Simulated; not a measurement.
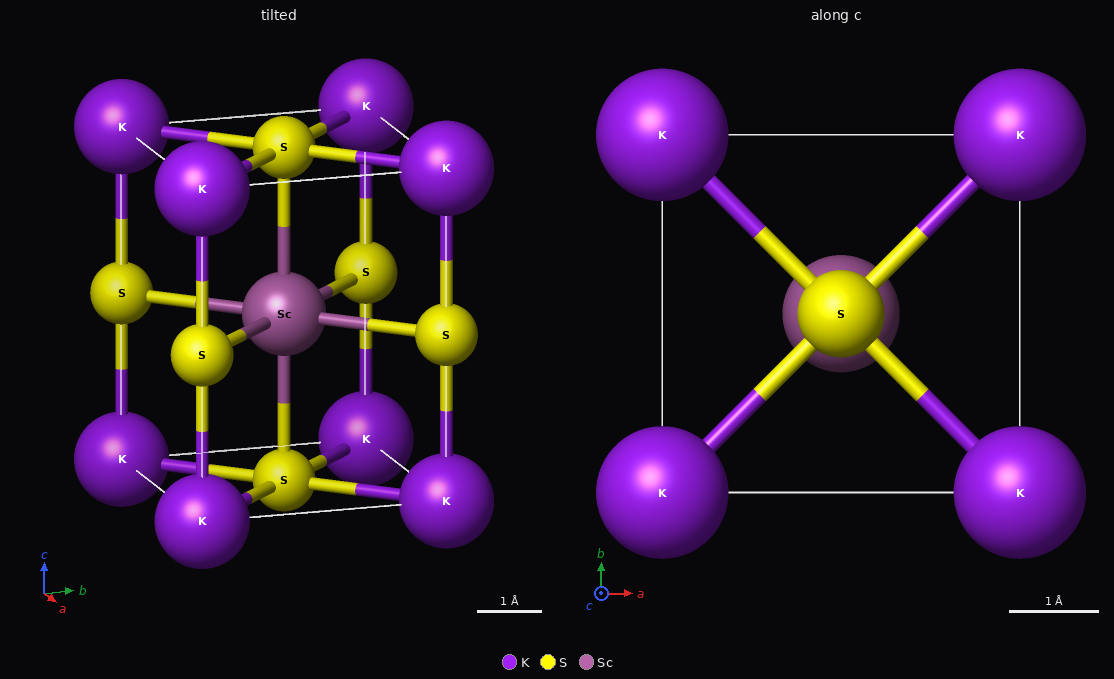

The figure gives a ball-and-stick picture of the atoms, viewed slightly off an axis and along the c axis. The lines enclose the conventional unit cell; boundary atoms appear with their images.

KScS2, space group P4/mmm (No. 123), a = 4.035 Å, b = 4.035 Å, c = 5.394 Å, α = 90.00°, β = 90.00°, γ = 90.00°. The starting point was a structure type filled with these elements by a generator (whether the compound takes this form wasn't checked). The cell was then strained or its atoms displaced on purpose. It was the input of a calculation with the program.

This one geometry was computed with an electronic-structure code (DFT, plane waves, PAW) at three levels of theory: PBE, r2SCAN and HSE06. It was relaxed with r2SCAN and then strained.

**How does the band gap change with the level of theory?**

PBE: a gap of 0.12 eV, direct; r2SCAN: a gap of 0.35 eV, direct; HSE06: a gap of 0.95 eV, direct.

**Collect the results in a table.**

| level | cutoff (eV) | k-mesh of the run's cell | gap (eV) | pressure (GPa) |
| --- | --- | --- | --- | --- |
| PBE | 420 | 6×6×6 | 0.12 | 1.7 |
| r2SCAN | 500 | 6×6×6 | 0.35 | 1.1 |
| HSE06 | 420 | 4×4×4 | 0.95 | 0.6 |

Gaps are taken on the k-mesh, the band path or extra points of each run.

Wall times with 4 atoms in the input: PBE single point, 1.2 s; r2SCAN single point, 2.8 s; HSE06 single point, 27 s. They ran on 4 threads of Arm Neoverse V2. Launch command: `dft run input.yaml --threads 4 --pin off --max-ram 3686MiB --backend cpu --events-out ev --progress --plain --runs-dir out`. This isn't a like-for-like benchmark. The hosts were shared, so the times are rough. The program was a development build.
